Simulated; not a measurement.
**Simulated STM of Pd(100)-p(2x2)-Ge surface alloy**

Wanted: filled- and empty-state images of Pd(100)-p(2x2)-Ge surface alloy.

Program: an electronic-structure code. Level of theory: plane-wave DFT, PBE, built-in PAW, in the first sound run; inputs show where later runs differ. Results are calculated unless marked as measured.

### 1. Set-up

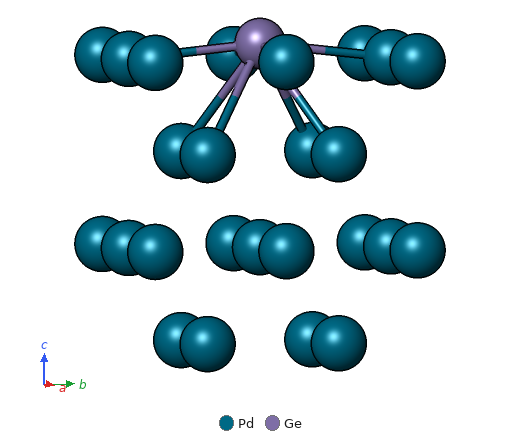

The cell as given, from the side, with the c axis up (palladium blue, germanium purple). Some periodic images of atoms are drawn too.

The cell holds 16 atoms: 15 Pd and 1 Ge. Its edges and angles: a = 5.501 Å, b = 5.501 Å, c = 23.135 Å, α = 90.0°, β = 90.0°, γ = 90.0°. Vacuum lies along c.

Coordinates:

```cif
data_structure
_symmetry_space_group_name_H-M 'P 1'
_symmetry_Int_Tables_number 1
_cell_length_a 5.5013
_cell_length_b 5.5013
_cell_length_c 23.1350
_cell_angle_alpha 90.000
_cell_angle_beta 90.000
_cell_angle_gamma 90.000
_cell_volume 700.16
loop_
_atom_site_label
_atom_site_type_symbol
_atom_site_fract_x
_atom_site_fract_y
_atom_site_fract_z
_atom_site_occupancy
Pd1 Pd 0.25000 0.25000 0.36741 1
Pd2 Pd 0.25000 0.75000 0.36741 1
Pd3 Pd 0.75000 0.25000 0.36741 1
Pd4 Pd 0.75000 0.75000 0.36741 1
Pd5 Pd 0.00000 0.00000 0.45148 1
Pd6 Pd 0.00000 0.50000 0.45148 1
Pd7 Pd 0.50000 0.00000 0.45148 1
Pd8 Pd 0.50000 0.50000 0.45148 1
Pd9 Pd 0.25000 0.25000 0.53555 1
Pd10 Pd 0.25000 0.75000 0.53555 1
Pd11 Pd 0.75000 0.25000 0.53555 1
Pd12 Pd 0.75000 0.75000 0.53555 1
Pd13 Pd 0.00000 0.00000 0.61962 1
Pd14 Pd 0.00000 0.50000 0.61962 1
Pd15 Pd 0.50000 0.00000 0.61962 1
Ge16 Ge 0.50000 0.50000 0.63259 1
```

### 2. Relaxing the slab

The structure is relaxed first, because levels and dipoles at a surface follow the positions of the outer atoms.

File input.yaml:

```yaml
crystal:
  lattice:
    - [5.5012907576, 0.0, 0.0]
    - [0.0, 5.5012907576, 0.0]
    - [0.0, 0.0, 23.135]
  atoms:
    - { symbol: Pd, position: [0.25, 0.25, 0.3674086881] }
    - { symbol: Pd, position: [0.25, 0.75, 0.3674086881] }
    - { symbol: Pd, position: [0.75, 0.25, 0.3674086881] }
    - { symbol: Pd, position: [0.75, 0.75, 0.3674086881] }
    - { symbol: Pd, position: [0.0, 0.0, 0.4514804409] }
    - { symbol: Pd, position: [0.0, 0.5, 0.4514804409] }
    - { symbol: Pd, position: [0.5, 0.0, 0.4514804409] }
    - { symbol: Pd, position: [0.5, 0.5, 0.4514804409] }
    - { symbol: Pd, position: [0.25, 0.25, 0.5355521936] }
    - { symbol: Pd, position: [0.25, 0.75, 0.5355521936] }
    - { symbol: Pd, position: [0.75, 0.25, 0.5355521936] }
    - { symbol: Pd, position: [0.75, 0.75, 0.5355521936] }
    - { symbol: Pd, position: [0.0, 0.0, 0.6196239464] }
    - { symbol: Pd, position: [0.0, 0.5, 0.6196239464] }
    - { symbol: Pd, position: [0.5, 0.0, 0.6196239464] }
    - { symbol: Ge, position: [0.5, 0.5, 0.6325913119] }
kpoints:
  mp_grid: { grid: [5, 5, 1] }
hamiltonian:
  xc: pbe
scf:
  occupations: { method: fermi_dirac, width: 0.1 }
  convergence: { dr2_threshold: 1.0e-08 }
efield:
  axis: 3
  dipole_correction: true
  ramp_position: 0.97
  ramp_width: 0.06
relax:
  f_tol: 0.015
  max_steps: 90
  constraints: [{ sites: [0, 1, 2, 3, 4, 5, 6, 7] }]
output:
  write_potential: true
  write_density: true
  volumetric_format: npy
```

Launch:

```bash
$ dft run input.yaml --threads 4 --pin off --max-ram 6144MiB --backend cpu --events-out ev --progress --plain --runs-dir out
```

Numbers of over 12 decimals in the logs are rounded to 6 here.

Log:

```text
Engine: dft, x86_64-unknown-linux-gnu
Pseudopotentials: kind: paw
Pseudopotential: Pd, paw, valence charge 18, recommended cutoff 420 eV (normal), Pd.paw
Pseudopotential: Ge, paw, valence charge 14, recommended cutoff 420 eV (normal), Ge.paw
Functional definition: PBE
  parameter kappa = 0.804
  parameter beta = 0.066725
  exchange = pbe_x(kappa = kappa, mu = beta*pi^2/3)
  correlation = pbe_c(beta = beta)
Crystal: 16 atoms, lattice volume = 700.162 Å³
Basis set: ecut = 420 eV, 13609 PW (Γ), exchange–correlation on 80×80×320 points (8 copies of the dense FFT grid, shifted against one another)
Bands: 171, of which v1, the nominal top of the filled ones, is band 142 counted from 1 (141 counted from 0)
Symmetry: 8 space group operations
Space group: P4mm (ITA 99), of the structure as read, at distance tolerance 8.9e-5 Å
k-points: 6 of 25
Non-local potential: Pd, projectors of the file, l = 0: 2, l = 1: 2, l = 2: 2, l = 3: 1
Non-local potential: Ge, projectors of the file, l = 0: 2, l = 1: 2, l = 2: 3, l = 3: 1
PAW form: soft (Blöchl's): semilocal exchange-correlation on the pseudo side does not see the compensation charge
PAW one-centre angular grid: Pd, 590 points (default); XC on 64 Gauss nodes
PAW one-centre angular grid: Ge, 590 points (default); XC on 64 Gauss nodes
Initial density: superposition of atomic densities (neutral atoms: chi_scale 0, normalization atom), corrected by the library's trained network
Initial wavefunctions: pseudopotential atomic-orbital guess
Functional: x = pbe(κ = 0.804, μ = 0.219515), c = pbe(β = 0.066725)
SCF iter   1: F=—  HF=-108884.130176 eV  |F-HF|=—  |Δ(HF+E_count)|=         —  Δρ=9.37e-3  dr2=6.08e0  ethr=1.77e-3  p=0.098 e·Å  D=2.52e-2 V/Å  ΔV_dip=-0.58 eV  dr2_dipole=1.59e0  V_vac-E_F(+/−)=4.33/4.91 eV  ⟨swp⟩=7.5  Hψ=4282  notcnv=0  defer=40
efield: sawtooth ramp at fractional position 0.9700 (set: `efield.ramp_position`, or a place that a band, a saddle search or an elastic batch's reference lends), width 0.0600; the density the first Hamiltonian is built on has a dipole p = 0.098 e·Å; the dipole correction subtracts the counter field D = 2.52e-2 V/Å, which shifts the + side's vacuum level by -0.58 eV against the − side's; the planar-averaged density in the ramp window peaks in size at 1.5e-5 e/Å³
preconditioner: auto → LDOS  [metal: Δε(μ)=0.008 eV  Ē_g=8.007 eV  σ=0.100 eV  W_gap=0.02  n_scr=140 (ndim 8)  ℏωp=18.0 eV  f_vac=0.601  D(μ)=26.48/eV (n_scr^D=222)  β→1.0]
SCF iter   2: F=—  HF=-108883.999024 eV  |F-HF|=—  |Δ(HF+E_count)|=   1.31e-1  Δρ=5.20e-3  dr2=2.66e-1  ethr=1.77e-3  p=0.028 e·Å  D=7.17e-3 V/Å  ΔV_dip=-0.17 eV  dr2_dipole=8.84e-3  V_vac-E_F(+/−)=4.97/5.13 eV  ⟨swp⟩=2.3  Hψ=1247  notcnv=0  defer=82
SCF iter   3: F=—  HF=-108883.973264 eV  |F-HF|=—  |Δ(HF+E_count)|=   2.58e-2  Δρ=1.71e-3  dr2=1.29e-1  ethr=9.35e-5  p=0.038 e·Å  D=9.93e-3 V/Å  ΔV_dip=-0.23 eV  dr2_dipole=2.38e-3  V_vac-E_F(+/−)=4.80/5.03 eV  ⟨swp⟩=2.2  Hψ=1484  notcnv=0  defer=82
SCF iter   4: F=—  HF=-108883.969613 eV  |F-HF|=—  |Δ(HF+E_count)|=   3.65e-3  Δρ=1.21e-3  dr2=3.98e-2  ethr=4.53e-5  p=0.042 e·Å  D=1.08e-2 V/Å  ΔV_dip=-0.25 eV  dr2_dipole=8.84e-4  V_vac-E_F(+/−)=4.81/5.06 eV  ⟨swp⟩=1.5  Hψ=955  notcnv=0  defer=82
SCF iter   5: F=—  HF=-108883.969168 eV  |F-HF|=—  |Δ(HF+E_count)|=   4.44e-4  Δρ=6.42e-4  dr2=8.90e-3  ethr=1.40e-5  p=0.039 e·Å  D=1.02e-2 V/Å  ΔV_dip=-0.24 eV  dr2_dipole=4.67e-4  V_vac-E_F(+/−)=4.84/5.08 eV  ⟨swp⟩=1.5  Hψ=1040  notcnv=0  defer=82
SCF iter   6: F=—  HF=-108883.969022 eV  |F-HF|=—  |Δ(HF+E_count)|=   1.47e-4  Δρ=2.46e-4  dr2=1.36e-3  ethr=3.13e-6  p=0.041 e·Å  D=1.05e-2 V/Å  ΔV_dip=-0.24 eV  dr2_dipole=7.07e-5  V_vac-E_F(+/−)=4.84/5.09 eV  ⟨swp⟩=2.0  Hψ=1391  notcnv=0  defer=82
SCF iter   7: F=—  HF=-108883.969010 eV  |F-HF|=—  |Δ(HF+E_count)|=   1.13e-5  Δρ=9.43e-5  dr2=1.70e-4  ethr=4.77e-7  p=0.041 e·Å  D=1.06e-2 V/Å  ΔV_dip=-0.24 eV  dr2_dipole=1.41e-5  V_vac-E_F(+/−)=4.85/5.09 eV  ⟨swp⟩=1.8  Hψ=1328  notcnv=0  defer=83
SCF iter   8: F=—  HF=-108883.969003 eV  |F-HF|=—  |Δ(HF+E_count)|=   7.22e-6  Δρ=5.17e-5  dr2=4.06e-5  ethr=5.98e-8  p=0.041 e·Å  D=1.05e-2 V/Å  ΔV_dip=-0.24 eV  dr2_dipole=3.73e-7  V_vac-E_F(+/−)=4.85/5.09 eV  ⟨swp⟩=1.7  Hψ=1072  notcnv=0  defer=83
SCF iter   9: F=—  HF=-108883.969205 eV  |F-HF|=—  |Δ(HF+E_count)|=   2.02e-4  Δρ=2.20e-5  dr2=7.83e-6  ethr=1.43e-8  p=0.041 e·Å  D=1.05e-2 V/Å  ΔV_dip=-0.24 eV  dr2_dipole=2.58e-8  V_vac-E_F(+/−)=4.85/5.09 eV  ⟨swp⟩=1.8  Hψ=1119  notcnv=0  defer=83
SCF iter  10: F=—  HF=-108883.968787 eV  |F-HF|=—  |Δ(HF+E_count)|=   4.18e-4  Δρ=7.07e-6  dr2=6.45e-7  ethr=2.76e-9  p=0.041 e·Å  D=1.05e-2 V/Å  ΔV_dip=-0.24 eV  dr2_dipole=1.17e-8  V_vac-E_F(+/−)=4.85/5.09 eV  ⟨swp⟩=2.0  Hψ=1242  notcnv=0  defer=82
SCF iter  11: F=—  HF=-108883.968790 eV  |F-HF|=—  |Δ(HF+E_count)|=   2.78e-6  Δρ=1.92e-6  dr2=3.91e-8  ethr=2.27e-10  p=0.041 e·Å  D=1.05e-2 V/Å  ΔV_dip=-0.24 eV  dr2_dipole=1.82e-9  V_vac-E_F(+/−)=4.85/5.09 eV  ⟨swp⟩=2.0  Hψ=1347  notcnv=0  defer=82
SCF iter  12: F=—  HF=-108883.968790 eV  |F-HF|=—  |Δ(HF+E_count)|=   1.86e-7  Δρ=9.79e-7  dr2=1.83e-8  ethr=3.52e-12  p=0.041 e·Å  D=1.05e-2 V/Å  ΔV_dip=-0.24 eV  dr2_dipole=1.96e-9  V_vac-E_F(+/−)=4.85/5.09 eV  ⟨swp⟩=9.2  Hψ=6767  notcnv=0
SCF iter  13: F=-108883.968790 eV  HF=-108883.968790 eV  |F-HF|=2.48e-8  |Δ(HF+E_count)|=   3.79e-8  Δρ=5.06e-7  dr2=4.26e-9  ethr=3.52e-12  p=0.041 e·Å  D=1.05e-2 V/Å  ΔV_dip=-0.24 eV  dr2_dipole=2.72e-10  V_vac-E_F(+/−)=4.85/5.09 eV  ⟨swp⟩=8.0  Hψ=5861  notcnv=0
SCF 1 converged in 13 iterations: F = -108883.968790 eV  dr2 = 4.26e-9
  greatest PAW one-centre occupation: 0.999 electrons in one spin orbital (limit 2), on the Pd atom at site 12 (counted from 0), in its partial waves of l = 0
relax step   1: F+E_penalty+E_count = -108883.96879000 eV  Δ(F+E_penalty+E_count) = +0.000e0 eV  max|allowed force component| = 1.107e0 eV/Å  Δτ_max = 0.0000 Å  (13 SCF iters, accepted)
Initial density: handed on by an earlier stage of this run
Initial wavefunctions: those handed on with the density
iter 1 solved again at ethr=1.11e-4 eV; its pass at ethr=3.10e-3 eV (dr2=3.16e-1 eV) is discarded
SCF iter   1: F=—  HF=-108884.320157 eV  |F-HF|=—  |Δ(HF+E_count)|=         —  Δρ=5.37e-3  dr2=3.20e-1  ethr=1.11e-4  p=0.041 e·Å  D=1.05e-2 V/Å  ΔV_dip=-0.24 eV  dr2_dipole=4.41e-2  V_vac-E_F(+/−)=4.87/5.11 eV  ⟨swp⟩=1.2  Hψ=3955  notcnv=0  defer=76
[...]
relax step   4: F+E_penalty+E_count = -108884.40684943 eV  Δ(F+E_penalty+E_count) = -6.655e-3 eV  max|allowed force component| = 2.203e-2 eV/Å  Δτ_max = 0.0429 Å  (10 SCF iters, accepted)
SCF iter   1: F=—  HF=-108884.407364 eV  |F-HF|=—  |Δ(HF+E_count)|=         —  Δρ=2.96e-4  dr2=1.56e-3  ethr=4.90e-6  p=0.031 e·Å  D=8.08e-3 V/Å  ΔV_dip=-0.19 eV  dr2_dipole=2.88e-4  V_vac-E_F(+/−)=4.92/5.11 eV  ⟨swp⟩=2.0  Hψ=1781  notcnv=0  defer=80
efield: sawtooth ramp at fractional position 0.9700 (set: `efield.ramp_position`, or a place that a band, a saddle search or an elastic batch's reference lends), width 0.0600; the density the first Hamiltonian is built on has a dipole p = 0.031 e·Å; the dipole correction subtracts the counter field D = 8.08e-3 V/Å, which shifts the + side's vacuum level by -0.19 eV against the − side's; the planar-averaged density in the ramp window peaks in size at 6.0e-6 e/Å³
preconditioner: auto → LDOS  [metal: Δε(μ)=0.049 eV  Ē_g=8.189 eV  σ=0.100 eV  W_gap=0.12  n_scr=140 (ndim 8)  ℏωp=18.0 eV  f_vac=0.601  D(μ)=26.95/eV (n_scr^D=222)  β→1.0]
SCF iter   2: F=—  HF=-108884.407332 eV  |F-HF|=—  |Δ(HF+E_count)|=   3.17e-5  Δρ=1.89e-4  dr2=7.16e-4  ethr=5.49e-7  p=0.030 e·Å  D=7.80e-3 V/Å  ΔV_dip=-0.18 eV  dr2_dipole=1.32e-4  V_vac-E_F(+/−)=4.93/5.11 eV  ⟨swp⟩=2.0  Hψ=1751  notcnv=0  defer=80
SCF iter   3: F=—  HF=-108884.407238 eV  |F-HF|=—  |Δ(HF+E_count)|=   9.47e-5  Δρ=7.35e-5  dr2=1.04e-4  ethr=2.52e-7  p=0.031 e·Å  D=8.12e-3 V/Å  ΔV_dip=-0.19 eV  dr2_dipole=1.54e-5  V_vac-E_F(+/−)=4.92/5.11 eV  ⟨swp⟩=2.0  Hψ=1553  notcnv=0  defer=80
SCF iter   4: F=—  HF=-108884.407212 eV  |F-HF|=—  |Δ(HF+E_count)|=   2.58e-5  Δρ=2.75e-5  dr2=8.66e-6  ethr=3.66e-8  p=0.031 e·Å  D=8.10e-3 V/Å  ΔV_dip=-0.19 eV  dr2_dipole=3.72e-7  V_vac-E_F(+/−)=4.92/5.11 eV  ⟨swp⟩=2.0  Hψ=1399  notcnv=0  defer=80
SCF iter   5: F=—  HF=-108884.406985 eV  |F-HF|=—  |Δ(HF+E_count)|=   2.27e-4  Δρ=7.47e-6  dr2=8.42e-7  ethr=3.05e-9  p=0.031 e·Å  D=8.10e-3 V/Å  ΔV_dip=-0.19 eV  dr2_dipole=1.06e-7  V_vac-E_F(+/−)=4.92/5.11 eV  ⟨swp⟩=2.5  Hψ=1558  notcnv=0  defer=80
SCF iter   6: F=—  HF=-108884.406986 eV  |F-HF|=—  |Δ(HF+E_count)|=   9.88e-7  Δρ=3.88e-6  dr2=2.36e-7  ethr=2.97e-10  p=0.031 e·Å  D=8.10e-3 V/Å  ΔV_dip=-0.19 eV  dr2_dipole=9.92e-10  V_vac-E_F(+/−)=4.92/5.11 eV  ⟨swp⟩=1.8  Hψ=1304  notcnv=0  defer=80
SCF iter   7: F=—  HF=-108884.406986 eV  |F-HF|=—  |Δ(HF+E_count)|=   2.92e-7  Δρ=2.02e-6  dr2=7.60e-8  ethr=8.29e-11  p=0.031 e·Å  D=8.10e-3 V/Å  ΔV_dip=-0.19 eV  dr2_dipole=1.07e-9  V_vac-E_F(+/−)=4.92/5.11 eV  ⟨swp⟩=1.2  Hψ=947  notcnv=0  defer=80
SCF iter   8: F=-108884.406986 eV  HF=-108884.406986 eV  |F-HF|=3.21e-8  |Δ(HF+E_count)|=   7.02e-8  Δρ=7.90e-7  dr2=8.31e-9  ethr=3.52e-12  p=0.031 e·Å  D=8.10e-3 V/Å  ΔV_dip=-0.19 eV  dr2_dipole=2.37e-10  V_vac-E_F(+/−)=4.92/5.11 eV  ⟨swp⟩=8.0  Hψ=6551  notcnv=0
SCF 5 converged in 8 iterations: F = -108884.406986 eV  dr2 = 8.31e-9
relax step   5: F+E_penalty+E_count = -108884.40698619 eV  Δ(F+E_penalty+E_count) = -1.368e-4 eV  max|allowed force component| = 3.256e-3 eV/Å  Δτ_max = 0.0059 Å  (8 SCF iters, accepted)
NSCF: frozen V_eff on 6 k-points
the band table was solved once a step of the walk had ended and its energy, with any forces and stress, was formed, with the checks that follow a solve (4971 applications of the Hamiltonian). They found nothing against the state; the energy, forces and stress were not computed again (output.eigenvalues in the input reference)
WARN: The output density's exchange-correlation potential varies sharply where the density is thin. Do not read a vacuum level from v_tot or v_xc, or from such a field of the output density. On a cell that repeats whose density bears no net charge and no dipole along the vacuum's axis use v_es (v_loc + v_h of the components); under efield.dipole_correction with no amplitude use v_es + v_field, which holds any externa [...]
SCF converged after 8 iterations
Free energy (F): -108884.406986 eV
Harris-Foulkes:  -108884.406986 eV  (|F-HF|=3.21e-8)
Internal energy: -108883.541317 eV  (E = F + TS)
E sigma→0 (E₀):  -108883.974152 eV
Entropy (-TS):   -0.865669 eV (-54.104 meV/atom)
Fermi energy:    3.262224 eV
Dipole field:    D = 0.008088 V/Å  (p = 0.031294 e·Å, saw-weighted, corrected)
Work function:   Φ+ = 4.9212 eV   Φ− = 5.1083 eV
Levels:          The Fermi level and band energies are counted from a zero that moves with the ramp; work functions are not
--- Per-component energies (eV) ---
  E_band       = -6660.555087
  E_kinetic    = 7813.712022
  E_local      = -441520.947183  (includes V_loc(G=0)·N_el)
  E_nonlocal   = 3683.051236
  E_hartree    = 215925.412336
  E_xc         = -2596.020917
  E_vxc        = -3225.222351  (∫ρ·V_xc dr)
  E_paw        = -58278.871830  (= ΣΔE_a)
  E_vpaw       = -5262.291137  (= ΣTr[D̂ρ^β])
  E_aug_tail   = 0.003650  (compensation charges beyond the density's cutoff)
  E_efield     = 0.000127  (sawtooth field / dipole correction)
  E_vefield    = 0.334294  (∫n·V_field dr)
  E_ewald      = 166090.119241
  E_smearing   = -0.865669  (= −TS)
  E_closure    = 0.000000  (closes the sum)
  Σ components = -108884.406986   (vs F -108884.406986, Δ=0.00e0)
--- Forces (eV/Å), atoms counted from 1 ---
  atom   1  Pd    -0.00259978    -0.00259978    -0.20595511
  atom   2  Pd    -0.00259978     0.00259978    -0.20595511
  atom   3  Pd     0.00259978    -0.00259978    -0.20595511
  atom   4  Pd     0.00259978     0.00259978    -0.20595511
  atom   5  Pd     0.00000000     0.00000000     0.04225229
  atom   6  Pd    -0.00000000     0.00000000     0.28231644
  atom   7  Pd     0.00000000     0.00000000     0.28231644
  atom   8  Pd     0.00000000     0.00000000     0.21469409
  atom   9  Pd    -0.00018397    -0.00018397    -0.00116467
  atom  10  Pd    -0.00018397     0.00018397    -0.00116467
  atom  11  Pd     0.00018397    -0.00018397    -0.00116467
  atom  12  Pd     0.00018397     0.00018397    -0.00116467
  atom  13  Pd     0.00000000     0.00000000     0.00169688
  atom  14  Pd    -0.00000000     0.00000000     0.00098168
  atom  15  Pd    -0.00000000     0.00000000     0.00098168
  atom  16  Ge     0.00000000     0.00000000     0.00325592
  max |Σ_I F_I| component: 1.63e-5 eV/Å
--- Band table (eV; the first three rows and the last of 6) ---
  k-point 0: bands = [... 138 lower, 3.2938, 3.2938, 3.4186, 3.5527, 3.6258, 3.8164, 3.8164, 3.8871, ... 25 higher]
  k-point 1: bands = [... 138 lower, 3.1620, 3.2287, 3.2458, 3.3264, 3.3352, 3.5884, 3.6346, 4.0059, ... 25 higher]
  k-point 2: bands = [... 138 lower, 3.1263, 3.1384, 3.2039, 3.2139, 3.2365, 3.2965, 3.3069, 3.9327, ... 25 higher]
  k-point 5: bands = [... 138 lower, 2.6661, 2.8598, 3.0270, 3.0921, 3.1429, 3.1483, 3.2265, 3.4518, ... 25 higher]
--- Relaxed structure (5 steps of the walk, 5 accepted, 0 SCFs on fresh bases) ---
  F+E_penalty+E_count = -108884.40698619 eV   max|allowed force component| = 3.256e-3 eV/Å
  atoms:
    - { symbol: Pd, position: [0.25, 0.25, 0.367409] }
    - { symbol: Pd, position: [0.25, 0.75, 0.367409] }
    - { symbol: Pd, position: [0.75, 0.25, 0.367409] }
    - { symbol: Pd, position: [0.75, 0.75, 0.367409] }
    - { symbol: Pd, position: [0.0, 0.0, 0.4514804409] }
    - { symbol: Pd, position: [0.0, 0.5, 0.4514804409] }
    - { symbol: Pd, position: [0.5, 0.0, 0.4514804409] }
    - { symbol: Pd, position: [0.5, 0.5, 0.4514804409] }
    - { symbol: Pd, position: [0.249753, 0.249753, 0.539396] }
    - { symbol: Pd, position: [0.249753, 0.750247, 0.539396] }
    - { symbol: Pd, position: [0.750247, 0.249753, 0.539396] }
    - { symbol: Pd, position: [0.750247, 0.750247, 0.539396] }
    - { symbol: Pd, position: [0, 0.0, 0.627196] }
    - { symbol: Pd, position: [0, 0.5, 0.625770] }
    - { symbol: Pd, position: [0.5, 0.0, 0.625770] }
    - { symbol: Ge, position: [0.5, 0.5, 0.614351] }
```

Wall time 64 s (4 threads of Intel Xeon 6975P-C (Granite Rapids), shared host); peak memory 2.6 GiB; 4 min of CPU time.

Relaxation path:

```csv
step,energy less that of the first step (eV),largest force component (eV/Å)
1,0.0000,1.1066
2,-0.3121,0.7109
3,-0.4314,0.1041
4,-0.4381,0.0220
5,-0.4382,0.0033
```

Forces are held to the 8 operations that the run works with; a distortion that breaks them can't arise in this run.

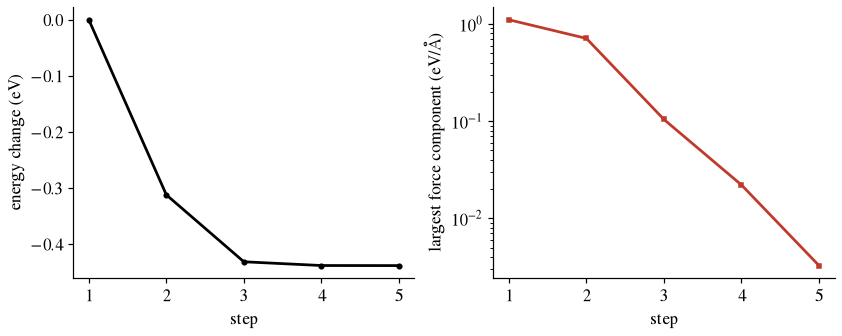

Energy and largest force along the relaxation.

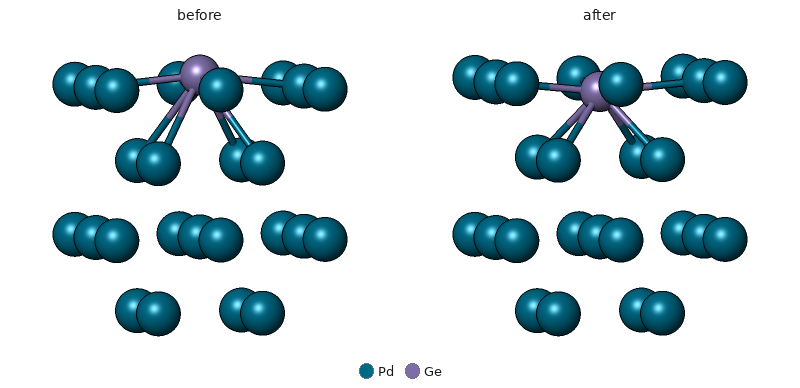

Before and after, at one scale.

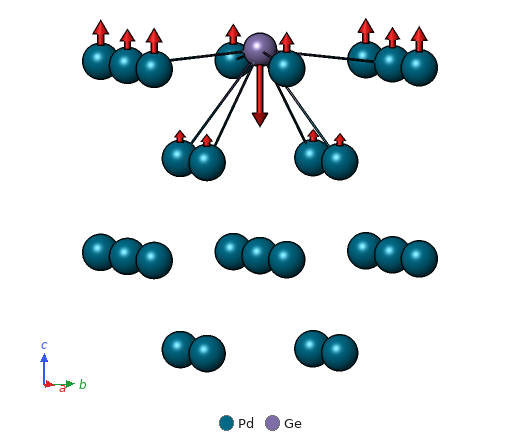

Displacements in the relaxation, exaggerated; the longest in the cell stands for 0.42 Å. Some periodic images of atoms are drawn too.

The atoms that moved most (Å):

```csv
atom,dx,dy,dz,length
Ge16,0.000,0.000,-0.422,0.422
Pd13,0.000,0.000,0.175,0.175
Pd14,0.000,0.000,0.142,0.142
Pd15,0.000,0.000,0.142,0.142
Pd11,0.001,-0.001,0.089,0.089
Pd9,-0.001,-0.001,0.089,0.089
Pd10,-0.001,0.001,0.089,0.089
Pd12,0.001,0.001,0.089,0.089
```

This step gave:

```
energy at zero smearing        : -108883.9742 eV
work function, upper face      : 4.921 eV
work function, lower face      : 5.108 eV
dipole along the normal        : 0.03129 e·Å
step between the vacuum levels : -0.1871 eV
```

The relaxation took 5 steps and lowered the energy by 0.44 eV; the largest force on the free atoms ends at 0.0033 eV/Å.

The work function of the upper face is 4.92 eV.

[end of part 1 of 3]

[Logs are printed without paths, hosts, clocks, repeated set-up lines and the standing remarks that a program may print on its own settings, such as how far it seeks lower states.]

[Hosts, paths, dates, database ids (printed as entryN), source tags and the programs' standing remarks are cut or masked in the printed files.]
